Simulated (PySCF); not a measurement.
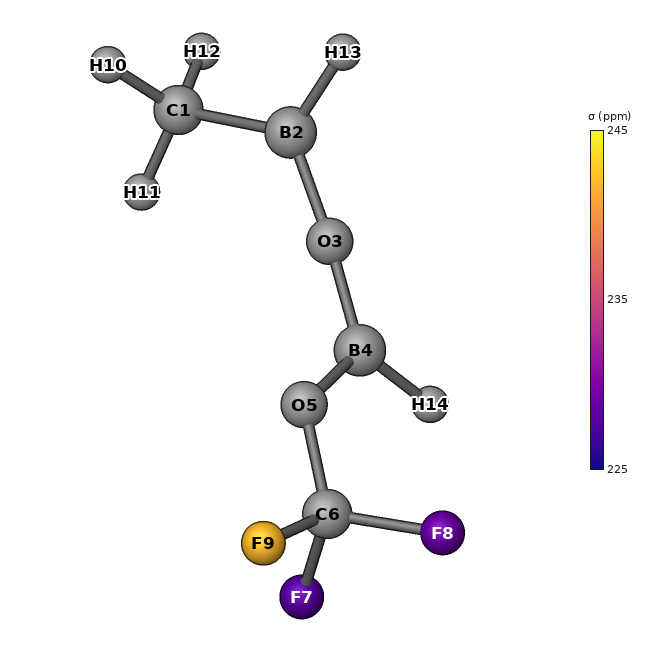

Atoms are coloured by their isotropic NMR shieldings (F only, the others grey). The geometry was computed by an optimisation with GFN2-xTB. No frequency run is at hand to confirm it as a minimum. Properties computed with GIAO PBE0/pcSseg-1 NMR shielding, non-relativistic, gas phase (PySCF 2.14.0).

List the isotropic NMR shieldings of the F atoms.

```csv
atom,σ (ppm)
F7,228.2
F8,229.1
F9,242.1
```

The geometry is semi-empirical. Around B such bond lengths and angles can be off by a tenth of an ångström or more and by several degrees, and values that hang on the shape move with them.

The PBE0/pcSseg-1 NMR shielding run behind this (14 atoms in its input) took 54 s on one thread of Arm Neoverse N1, with a peak memory of 0.87 GiB. The host was shared, so the time is rough.
